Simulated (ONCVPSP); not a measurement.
Pa: pseudopotential generation

System: protactinium (Pa, Z = 91), core [Rn], reference valence 5f2 6d1 7s1 7p1, valence charge 5.
Method: ONCV potential, PBE, scalar-relativistic, made with ONCVPSP 4.0.1.

Input:
```
# ATOM AND REFERENCE CONFIGURATION
# atsym  z   nc   nv     iexc    psfile
  Pa 91.00   15    4        4      upf
#
#   n    l    f
    1    0    2.00
    2    0    2.00
    2    1    6.00
    3    0    2.00
    3    1    6.00
    3    2   10.00
    4    0    2.00
    4    1    6.00
    4    2   10.00
    4    3   14.00
    5    0    2.00
    5    1    6.00
    5    2   10.00
    6    0    2.00
    6    1    6.00
    5    3    2.00
    6    2    1.00
    7    0    1.00
    7    1    1.00
#
# PSEUDOPOTENTIAL AND OPTIMIZATION
# lmax
    3
#
#   l,   rc,      ep,       ncon, nbas, qcut
    0    3.50    0.00    4    7    1.50
    1    4.00    0.00    4    8    2.20
    2    3.45    0.00    4    9    4.30
    3    1.60    0.00    3    8   10.60
#
# LOCAL POTENTIAL
# lloc, lpopt,  rc(5),   dvloc0
    4    5    1.55    1.00
#
# VANDERBILT-KLEINMAN-BYLANDER PROJECTORs
# l, nproj, debl
    0    2    1.80
    1    2    1.10
    2    1    2.40
    3    2    3.30
#
# MODEL CORE CHARGE
# icmod, fcfact, rcfact
    1    0.45    0.00
#
# LOG DERIVATIVE ANALYSIS
# epsh1, epsh2, depsh
   -2.00    5.00    0.02
#
# OUTPUT GRID
# rlmax, drl
    6.00    0.01
#
# TEST CONFIGURATIONS
# ncnf
    4
# nvcnf
#   n    l    f
    4
    5    3    2.00
    6    2    1.00
    7    0    2.00
    7    1    0.00
#
    4
    5    3    2.00
    6    2    1.00
    7    0    1.00
    7    1    0.00
#
    4
    5    3    2.00
    6    2    1.00
    7    0    0.00
    7    1    0.00
#
    4
    5    3    1.00
    6    2    1.00
    7    0    2.00
    7    1    0.00
#
```

Hardware: 1 CPU thread, shared host.

Command:
```bash
oncvpsp.x < Pa.dat > Pa.out
```

The program's output (extracts):
```
ONCVPSP  (Optimized Norm-Conservinng Vanderbilt PSeudopotential)
scalar-relativistic version 4.0.1

#   n    l    f        energy (Ha)
    1    0    2.00    -4.1547348E+03
    2    0    2.00    -7.7360351E+02
    2    1    6.00    -6.4465681E+02
    3    0    2.00    -1.9459576E+02
    3    1    6.00    -1.5871834E+02
    3    2   10.00    -1.2717609E+02
    4    0    2.00    -4.9248828E+01
    4    1    6.00    -3.7530554E+01
    4    2   10.00    -2.5590813E+01
    4    3   14.00    -1.2870017E+01
    5    0    2.00    -1.0877244E+01
    5    1    6.00    -7.2856536E+00
    5    2   10.00    -3.4706825E+00
    6    0    2.00    -1.7284434E+00
    6    1    6.00    -8.7253887E-01
    5    3    2.00    -1.3455284E-01
    6    2    1.00    -1.2467060E-01
    7    0    1.00    -1.8282624E-01
    7    1    1.00    -6.5786681E-02

Reference configufation results
  iterations    28
  all-electron total energy (Ha)   -2.72057986D+04

Begin loop to  construct optimized pseudo wave functions
and semi-local pseudopoentials for all angular momenta

   Wellstate for l =  0  n = 10
     eigenvalue =   1.6172
     asymptotic potential =   2.1172
     half-point radius =  6.9381

Calculating optimized projector #   1

 for l=   0

    Fraction of norm inside rc  0.377151
    Optimizing pswf for qcut=   1.50 a_B^-1,  ecut=   1.12 Ha
    Residual kinetic energy error=  6.76D-03 Ha

    Energy error per electron        Cutoff
         Ha          eV             Ha
         0.01000     0.27211        0.93
         0.00100     0.02721        3.82
         0.00010     0.00272        8.40
         0.00001     0.00027       10.09

Calculating optimized projector #   2

 for l=   0

    Fraction of norm inside rc  0.153831
    Optimizing pswf for qcut=   1.50 a_B^-1,  ecut=   1.12 Ha
    Residual kinetic energy error=  3.47D-01 Ha

    Energy error per electron        Cutoff
         Ha          eV             Ha
         0.01000     0.27211        4.85
         0.00100     0.02721       10.46
         0.00010     0.00272       12.67
         0.00001     0.00027       13.99

   Wellstate for l =  1  n =  9
     eigenvalue =   1.0342
     asymptotic potential =   1.5342
     half-point radius =  7.1622

Calculating optimized projector #   1

 for l=   1

    Fraction of norm inside rc  0.174591
    Optimizing pswf for qcut=   2.20 a_B^-1,  ecut=   2.42 Ha
    Residual kinetic energy error=  5.31D-05 Ha

    Energy error per electron        Cutoff
         Ha          eV             Ha
         0.01000     0.27211        0.29
         0.00100     0.02721        0.92
         0.00010     0.00272        1.78
         0.00001     0.00027       10.93

Calculating optimized projector #   2

 for l=   1

    Fraction of norm inside rc  0.211975
    Optimizing pswf for qcut=   2.20 a_B^-1,  ecut=   2.42 Ha
    Residual kinetic energy error=  1.07D-02 Ha

    Energy error per electron        Cutoff
         Ha          eV             Ha
         0.01000     0.27211        3.01
         0.00100     0.02721       14.96
         0.00010     0.00272       17.48
         0.00001     0.00027       23.94

Calculating optimized projector #   1

 for l=   2

    Fraction of norm inside rc  0.650325
    Optimizing pswf for qcut=   4.30 a_B^-1,  ecut=   9.25 Ha
    Residual kinetic energy error=  5.09D-09 Ha

    Energy error per electron        Cutoff
         Ha          eV             Ha
         0.01000     0.27211        3.31
         0.00100     0.02721        4.65
         0.00010     0.00272        5.83
         0.00001     0.00027        6.78

   Wellstate for l =  3  n =  7
     eigenvalue =   3.1654
     asymptotic potential =   3.6654
     half-point radius =  3.1351

Calculating optimized projector #   1

 for l=   3

    Fraction of norm inside rc  0.609503
    Optimizing pswf for qcut=  10.61 a_B^-1,  ecut=  56.26 Ha
    Residual kinetic energy error=  4.12D-07 Ha

    Energy error per electron        Cutoff
         Ha          eV             Ha
         0.01000     0.27211       33.52
         0.00100     0.02721       40.90
         0.00010     0.00272       46.22
         0.00001     0.00027       50.66

Calculating optimized projector #   2

 for l=   3

    Fraction of norm inside rc  0.110477
    Optimizing pswf for qcut=  10.61 a_B^-1,  ecut=  56.26 Ha
    Residual kinetic energy error=  3.23D-06 Ha

    Energy error per electron        Cutoff
         Ha          eV             Ha
         0.01000     0.27211       35.93
         0.00100     0.02721       43.55
         0.00010     0.00272       49.33
         0.00001     0.00027       53.86

Construct Vanderbilt / Kleinmman-Bylander projectors

B matrix Hermiticity error, ll=   0
   1   2    6.6314E-05

  Orthonormal projector coefficients  6.5066E+00  7.7827E-01

B matrix Hermiticity error, ll=   1
   1   2   -2.9633E-05

  Orthonormal projector coefficients  3.1091E+00  3.5157E-01

B matrix Hermiticity error, ll=   3
   1   2   -5.0040E-04

  Orthonormal projector coefficients -6.2309E+00 -1.6379E+00

Model core correction analysis
  based on d2Exc/dn_idn_j

d2excae - all-electron derivatives

   -1.462282D-02   -6.397005D-03   -3.192710D-03   -8.338705D-04
   -6.479896D-03   -1.532305D-02   -1.138994D-02   -2.212895D-03
   -3.419953D-03   -1.213513D-02   -1.321504D-02   -3.154876D-03
   -1.086797D-03   -3.647128D-03   -4.813974D-03   -1.480772D-03

d2excps - pseudofunction derivatives with no core correction

   -7.055562D-02   -1.765992D-02   -5.126343D-03   -8.370546D-04
   -1.774622D-02   -2.973668D-02   -1.777381D-02   -3.839058D-03
   -5.372169D-03   -1.857881D-02   -1.766291D-02   -4.424894D-03
   -1.111882D-03   -5.399111D-03   -6.235971D-03   -1.784299D-03

rms 2nd derivative error    1.522552E-02

Polynomial model core charge

d2excps - pseudofunction derivatives with core correction

   -4.214586D-02   -9.031428D-03   -3.348761D-03   -6.208023D-04
   -9.114732D-03   -1.618582D-02   -1.215541D-02   -2.841795D-03
   -3.575886D-03   -1.290091D-02   -1.346954D-02   -3.525132D-03
   -8.736756D-04   -4.276212D-03   -5.184246D-03   -1.522405D-03

rms 2nd derivative error    6.957857E-03

Pseudoatom total energy   -4.184810

Diagnostic tests using Vanderbilt-Kleinman-Bylander pseudopotentials
  1 or more projectors used as specified by nproj input data

   l    rcore       rmatch      e in        delta e   norm test  slope test

   0   3.5189696   3.6258132  -0.1828262  -0.0000002   1.0000116   1.0000245
   0   3.5189696   3.6258132   1.6171738   0.0000171   0.9998224   0.9998224

   1   4.0139420   4.1358140  -0.0657867   0.0000001   1.0000076   1.0000061
   1   4.0139420   4.1358140   1.0342133   0.0000023   1.0001585   1.0001585

   2   3.4563808   3.5613240  -0.1246706  -0.0000001   1.0000000   1.0000022

   3   1.6072375   1.6560367  -0.1345528  -0.0000009   1.0001230   1.0000663
   3   1.6072375   1.6560367   3.1654472   0.0000633   1.0003890   1.0003890

 Testing for bound ghosts
   n   l    E NL Schr. Eq   E Basis Diag.   E Cutoff

       0                       -3.795718     15.07  WARNING - GHOST(-)
   1   0       -0.182826       -0.182336     15.07

       1                       -2.302623     18.61  WARNING - GHOST(-)
   2   1       -0.065787       -0.063055     18.61

   3   2       -0.124671       -0.124345     28.83

   4   3       -0.134554       -0.129200    150.33

 Testing for highly-localized positive-energy ghosts
       l    <radius>/rc     E Basis Diag.   E Cutoff

       0        0.313193        1.457406     15.07  WARNING - GHOST(+)

       1        0.712967        1.398520     18.61  WARNING - GHOST(+)

Test configuration 0

   n   l     f        eae           eps        diff
   1   0  2.0000-4154.73479366
   2   0  2.0000 -773.60351303
   2   1  6.0000 -644.65681226
   3   0  2.0000 -194.59575534
   3   1  6.0000 -158.71834297
   3   2 10.0000 -127.17608595
   4   0  2.0000  -49.24882759
   4   1  6.0000  -37.53055440
   4   2 10.0000  -25.59081283
   4   3 14.0000  -12.87001674
   5   0  2.0000  -10.87724378
   5   1  6.0000   -7.28565359
   5   2 10.0000   -3.47068249
   6   0  2.0000   -1.72844337
   6   1  6.0000   -0.87253887
   5   3  2.0000   -0.13455284   -0.13455373   -8.92D-07
   6   2  1.0000   -0.12467060   -0.12467071   -1.12D-07
   7   0  1.0000   -0.18282624   -0.18282646   -2.20D-07
   7   1  1.0000   -0.06578668   -0.06578656    1.16D-07

    Total energies and differences
      AE_ref= -2.72057986D+04  AE_tst= -2.72057986D+04  dif=  0.00D+00
      PS_ref= -4.18481024D+00  PS_tst= -4.18481024D+00  dif= -1.07D-14
      PSP excitation error=  1.07D-14

Test configuration 1

   n   l     f        eae           eps        diff
   1   0  2.0000-4154.68530992
   2   0  2.0000 -773.55449101
   2   1  6.0000 -644.60780147
   3   0  2.0000 -194.54688727
   3   1  6.0000 -158.66947650
   3   2 10.0000 -127.12722405
   4   0  2.0000  -49.19985823
   4   1  6.0000  -37.48158467
   4   2 10.0000  -25.54185322
   4   3 14.0000  -12.82108057
   5   0  2.0000  -10.82828321
   5   1  6.0000   -7.23668636
   5   2 10.0000   -3.42168886
   6   0  2.0000   -1.67849623
   6   1  6.0000   -0.82314797
   5   3  2.0000   -0.08632579   -0.08459776    1.73D-03
   6   2  1.0000   -0.08694001   -0.08625624    6.84D-04
   7   0  2.0000   -0.15294154   -0.15276391    1.78D-04

    Total energies and differences
      AE_ref= -2.72057986D+04  AE_tst= -2.72059121D+04  dif= -1.14D-01
      PS_ref= -4.18481024D+00  PS_tst= -4.29813469D+00  dif= -1.13D-01
      PSP excitation error= -2.66D-04

Test configuration 2

   n   l     f        eae           eps        diff
   1   0  2.0000-4154.90484182
   2   0  2.0000 -773.77307623
   2   1  6.0000 -644.82640850
   3   0  2.0000 -194.76509858
   3   1  6.0000 -158.88768961
   3   2 10.0000 -127.34542134
   4   0  2.0000  -49.41815197
   4   1  6.0000  -37.69987797
   4   2 10.0000  -25.76012630
   4   3 14.0000  -13.03931303
   5   0  2.0000  -11.04646966
   5   1  6.0000   -7.45489924
   5   2 10.0000   -3.63992666
   6   0  2.0000   -1.89764800
   6   1  6.0000   -1.04214808
   5   3  2.0000   -0.30351934   -0.30024395    3.28D-03
   6   2  1.0000   -0.28714305   -0.28629996    8.43D-04
   7   0  1.0000   -0.33524932   -0.33522036    2.90D-05

    Total energies and differences
      AE_ref= -2.72057986D+04  AE_tst= -2.72056700D+04  dif=  1.29D-01
      PS_ref= -4.18481024D+00  PS_tst= -4.05603993D+00  dif=  1.29D-01
      PSP excitation error= -2.32D-04

Test configuration 3

   n   l     f        eae           eps        diff
   1   0  2.0000-4155.16060262
   2   0  2.0000 -774.02761036
   2   1  6.0000 -645.08096444
   3   0  2.0000 -195.01908054
   3   1  6.0000 -159.14167013
   3   2 10.0000 -127.59939485
   4   0  2.0000  -49.67216155
   4   1  6.0000  -37.95387320
   4   2 10.0000  -26.01408743
   4   3 14.0000  -13.29321723
   5   0  2.0000  -11.30010344
   5   1  6.0000   -7.70848227
   5   2 10.0000   -3.89339336
   6   0  2.0000   -2.15114601
   6   1  6.0000   -1.29344653
   5   3  2.0000   -0.55399868   -0.55167116    2.33D-03
   6   2  1.0000   -0.51443198   -0.51498257   -5.51D-04

    Total energies and differences
      AE_ref= -2.72057986D+04  AE_tst= -2.72052355D+04  dif=  5.63D-01
      PS_ref= -4.18481024D+00  PS_tst= -3.62081728D+00  dif=  5.64D-01
      PSP excitation error= -8.95D-04

Test configuration 4

   n   l     f        eae           eps        diff
   1   0  2.0000-4155.11506429
   2   0  2.0000 -773.99420464
   2   1  6.0000 -645.04675903
   3   0  2.0000 -194.99800418
   3   1  6.0000 -159.12052169
   3   2 10.0000 -127.57775298
   4   0  2.0000  -49.64847729
   4   1  6.0000  -37.92973102
   4   2 10.0000  -25.98995418
   4   3 14.0000  -13.27039732
   5   0  2.0000  -11.27307851
   5   1  6.0000   -7.67734430
   5   2 10.0000   -3.85274155
   6   0  2.0000   -2.05454239
   6   1  6.0000   -1.16844821
   5   3  1.0000   -0.46402885   -0.49790512   -3.39D-02
   6   2  1.0000   -0.35614141   -0.36754610   -1.14D-02
   7   0  2.0000   -0.37855316   -0.37808504    4.68D-04

    Total energies and differences
      AE_ref= -2.72057986D+04  AE_tst= -2.72056433D+04  dif=  1.55D-01
      PS_ref= -4.18481024D+00  PS_tst= -4.01659825D+00  dif=  1.68D-01
      PSP excitation error= -1.30D-02
```

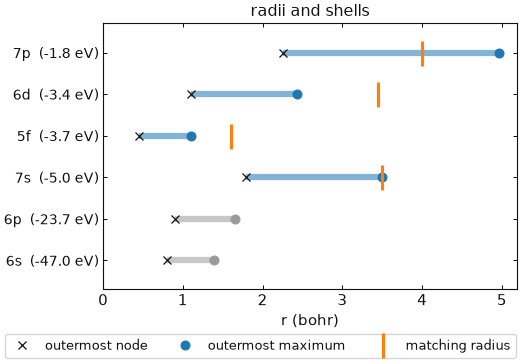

**Figure 1.** Outer shells of the all-electron reference atom: each bar runs from the outermost node (or the nucleus) to the outermost maximum of u(r); the tick is the radius chosen for the pseudo-wave. Shells without a tick have no pseudo-wave of their own. Levels, nodes and maxima are from ld1.x, scalar-relativistic.

- Radii against the shells: 7s: 3.50 bohr, outside the maximum; 5f: 1.60 bohr, outside the maximum; 6d: 3.45 bohr, outside the maximum; 7p: 4.00 bohr, between node and maximum.

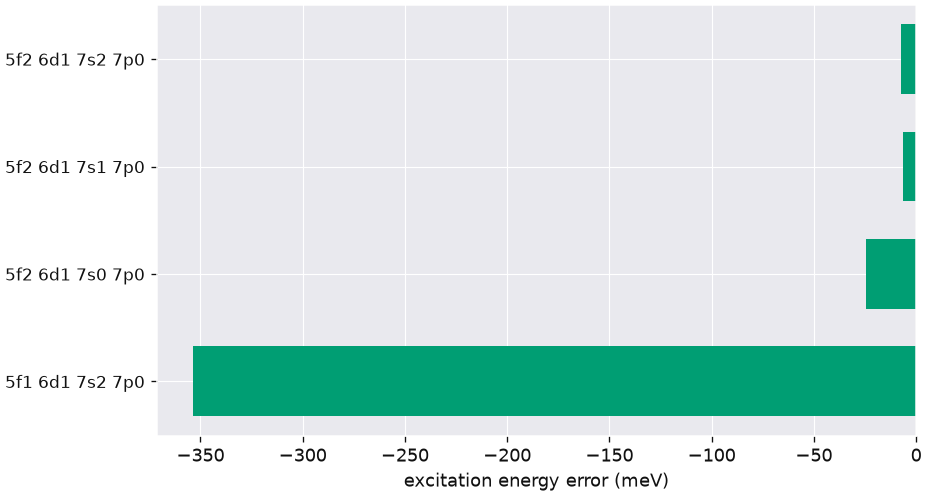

**Figure 2.** Errors, all-electron minus pseudo, of the energies of valence configurations relative to the unpolarised reference 5f2 6d1 7s1 7p1.

- Worst configuration: 5f1 6d1 7s2 7p0 (charge +1): the error is -354 meV on an all-electron energy of +4.22 eV relative to the reference, or 8.4 %.
- Errors in meV: 5f2 6d1 7s2 7p0: -7.2; 5f2 6d1 7s1 7p0: -6.3; 5f2 6d1 7s0 7p0: -24; 5f1 6d1 7s2 7p0: -354.
- Configurations within 10 meV and within 50 meV: 2 and 3 of 4. The potential isn't sound: its ghost test gives GHOST(-) flagged for s at -103.3 eV, p at -62.7 eV; GHOST(+) flagged for s at 39.7 eV, p at 38.1 eV.

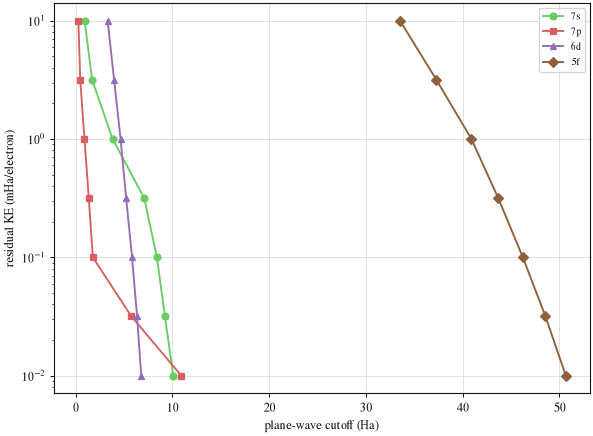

**Figure 3.** Residual kinetic energy of the pseudo-waves (the first of each channel, and further valence shells) beyond the plane-wave cutoff, as the generator prints it.

- Hardest wave at 1 mHa per electron: 5f, with rc = 1.60 bohr and qcut = 10.6 1/bohr. The optimisation minimises, but can't always remove, the kinetic energy above qcut²/2 = 56.2 Ha, and a larger rc would as a rule soften the wave at some cost in transferability.
- Cutoffs for the occupied states: 41 Ha for 1 mHa and 46 Ha for 0.1 mHa per electron. The first is set by 5f.
- Cutoffs for 1 mHa per electron: 5f: 41 Ha; 6d: 4.6 Ha; 7s: 3.8 Ha; 7p: 0.9 Ha.

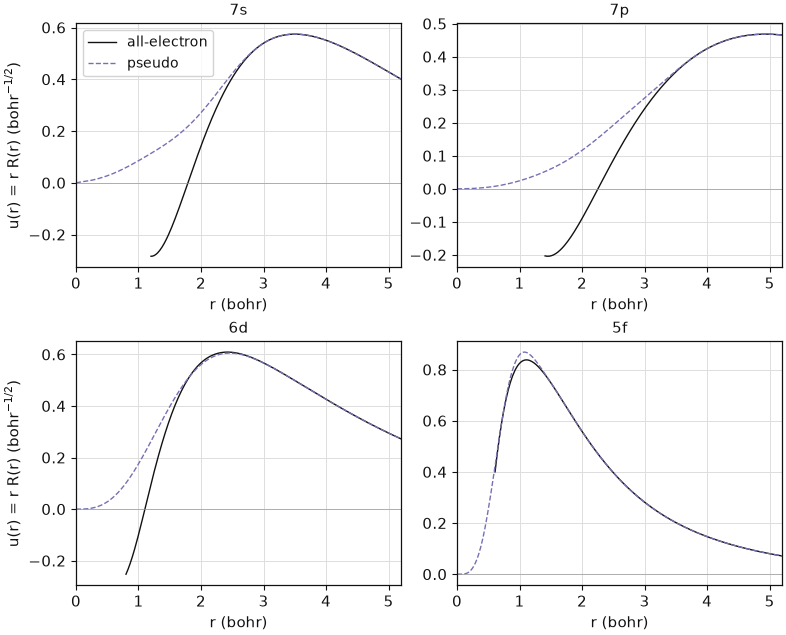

**Figure 4.** Partial waves u(r) = r R(r), all-electron (solid) and pseudo (dashed). The innermost oscillations of some all-electron curves aren't drawn. Reference configuration 5f2 6d1 7s1 7p1.

- Matching radii: 7s at 3.50 bohr; 7p at 4.00 bohr; 6d at 3.45 bohr; 5f at 1.60 bohr. The curves merge smoothly, so the plot gives these only roughly.
- Nodes of the pseudo-waves: 7s has no node; 7p has no node; 6d has no node; 5f has no node.

Results in brief:

- outcome: generated, with a ghost state
- cutoffs needed: 41 Ha and 46 Ha (the cutoffs at which the residual kinetic energy of the hardest occupied pseudo-wave falls to 1 and 0.1 mHa per electron)
- ghost test: GHOST(-) flagged for s at -103.3 eV, p at -62.7 eV; GHOST(+) flagged for s at 39.7 eV, p at 38.1 eV
- largest excitation error: -354 meV (all-electron minus pseudo) for 5f1 6d1 7s2 7p0, out of 4 test configurations
- rms error of d²Exc/dni dnj: 15.23 mHa without and 6.96 mHa with the model core
- clearest signs, in the scattering phases, of states that the all-electron atom lacks: p near 1.4 Ha, d near 3.2 Ha
- range over which the phases arctan(r R′/R) at the test radius agree within 0.05 rad (a looser test near the poles than one of phase shifts): s: between about -1.6 and 1.3 Ha; p: between about -0.7 and 1.2 Ha; d: up to about 0.5 Ha; f: over the whole range computed
- wall time: 11 s

Remarks:

The potential has a bound ghost state, so it can't be used as it stands. An excitation error of 354 meV in its own tests makes this a poorly transferable potential.
